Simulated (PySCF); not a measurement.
Atomic calculation, with input and output: Pr

- system: Pr, configuration 1s2 2s2 2p6 3s2 3p6 3d10 4s2 4p6 4d10 4f3 5s2 5p6 6s1 7s1, multiplicity 6.
- method: unrestricted LDA, ANO-RCC-VTZP, spin-free X2C-1e, Gaussian nucleus (PySCF)

**Input**
```python
from pyscf import gto, scf, dft, mp, cc
import basis_set_exchange as bse
mol = gto.M(atom="Pr 0 0 0", charge=0, spin=5, symmetry="D2h",
            basis=gto.basis.parse(bse.get_basis("ANO-RCC-VTZP", elements=["Pr"], fmt="nwchem")),
            nucmod="G")
mf = dft.UKS(mol, xc="LDA,VWN").sfx2c1e()
mf.irrep_nelec = {'Ag': (11, 9), 'B1g': (2, 2), 'B2g': (2, 2), 'B3g': (2, 2), 'B1u': (4, 4), 'B2u': (6, 4), 'B3u': (5, 4)}
mf.kernel()
```

The script is an equivalent of what the driver set up; the driver started from orbitals of its own, so the log can be shorter than this script's would be, and it computed the properties (radii, ⟨L²⟩, response) afterwards. It held the occupations shell by shell, which the script's counts by irreducible representation don't always enforce.

Hardware: 1 CPU thread, shared host.

**Log (extracts)**
```
damping factor = 0
level_shift factor = 0
DIIS = <class 'pyscf.scf.diis.CDIIS'>
diis_start_cycle = 1
diis_space = 10
diis_damp = 0
SCF conv_tol = 1e-09
SCF conv_tol_grad = None
number electrons alpha = 32  beta = 27
XC functionals = LDA,VWN
    P. A. M. Dirac.,  Math. Proc. Cambridge Philos. Soc. 26, 376 (1930)
    F. Bloch.,  Z. Phys. 57, 545 (1929)
    S. H. Vosko, L. Wilk, and M. Nusair.,  Can. J. Phys. 58, 1200 (1980)
cycle= 1 E= -9228.50814633462  delta_E= -0.0179  |g|= 0.147  |ddm|= 0.246
cycle= 2 E= -9228.50321355068  delta_E= 0.00493  |g|= 0.207  |ddm|= 0.144
cycle= 3 E= -9228.51199268214  delta_E= -0.00878  |g|= 0.00842  |ddm|= 0.0931
cycle= 4 E= -9228.51201183555  delta_E= -1.92e-05  |g|= 0.000272  |ddm|= 0.00501
cycle= 5 E= -9228.51201185889  delta_E= -2.33e-08  |g|= 4.89e-05  |ddm|= 0.000392
cycle= 6 E= -9228.51201185978  delta_E= -8.93e-10  |g|= 7.21e-06  |ddm|= 6.73e-05
converged SCF energy = -9228.51201185978  <S^2> = 8.7503095  2S+1 = 6.0001032
```

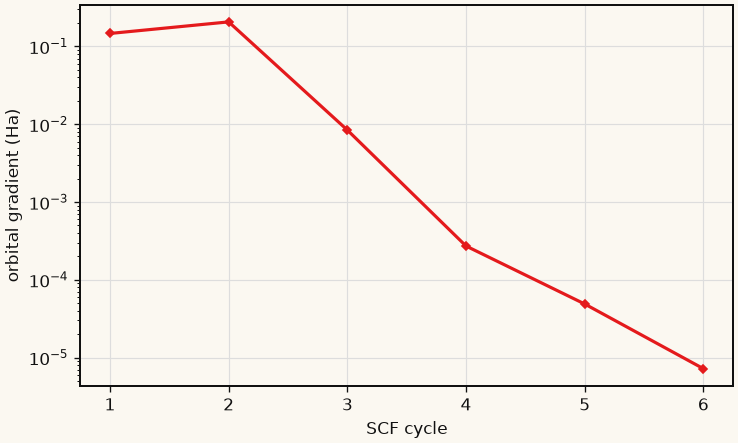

Figure 1. Convergence: orbital gradient against the SCF cycle. The residual falls almost steadily, with no more than small rises or pauses. It goes from 0.15 to 7.2×10⁻⁶ in 6 steps.

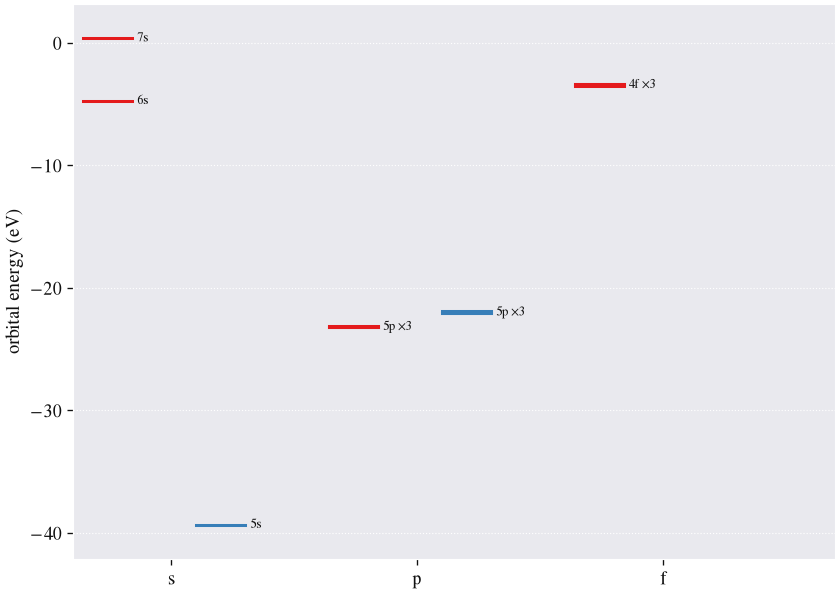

Figure 2. Orbital energies of the mean field, from the top down to −39.3 eV, by angular momentum, α spin at the left of each column and β at the right; ×n counts the orbitals under one label. Empty levels that the record names by l alone aren't drawn. The highest filled orbital is 7s α at 0.382 eV, the lowest empty one s β at −3.78 eV. A filled level above zero isn't a property of the atom (see the remarks).

**Summary**

```tsv
quantity	value
outcome	converged; a filled orbital lies above zero
total energy	−9228.5120 hartree
⟨S²⟩	8.750
⟨L²⟩	34.00
SCF iterations	6
CPU time	1.4 s (integrals apart)
```

**Remarks**

The highest filled orbital (7s, 0.382 eV) lies above zero. Either the basis lacks functions of the right size for that shell or the functional's self-interaction leaves it unbound, so its level and radius depend on the basis and aren't properties of the atom. The driver held the occupations shell by shell, and empty d and f levels lie below the filled 7s. The script shown fixes the counts by irreducible representation only, so by itself it can fall to another configuration. This is not the ground configuration of the species. ⟨L²⟩ departs from that of the intended term, so the determinant mixes terms.
